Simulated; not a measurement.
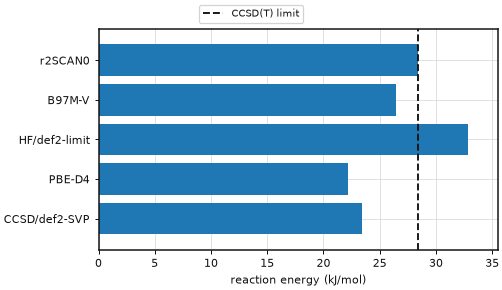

Electronic reaction energy of C₂H₈Sn (C[CH2][SnH3]) + BNH₃F (NBF) → CH₇BFNSn (FBN[CH2][SnH3]) + CH₄ (C) (SMILES in brackets) at several levels (functionals in def2-TZVPP unless a basis is named), isolated molecules at PBE0-D4 triple-zeta geometries, minima by their frequencies, no zero-point or thermal terms. The line is frozen-core CCSD(T) at the basis limit (MP2 extrapolated from triple and quadruple zeta, plus CCSD(T) less MP2 in a smaller set). No dispersion term is added to r2SCAN0. The distance of CCSD/def2-SVP to the limit includes basis error. Core potentials past Kr.

What range do the values span, the line included?

From 22.2 kJ/mol (PBE-D4) to 32.9 kJ/mol (HF/def2-limit).

Give the values.

```tsv
level	kJ/mol	less CCSD(T) limit
r2SCAN0	28.4	0.0
B97M-V	26.5	−1.9
HF/def2-limit	32.9	4.5
PBE-D4	22.2	−6.2
CCSD/def2-SVP	23.4	−5.0
CCSD(T) limit	28.4	0.0
```

Known limits of this run: outer-core shells are correlated without core-valence functions, which makes the correlated values less sure; spin-orbit coupling is left out, and with Sn it can shift these values; one conformer of each flexible molecule.
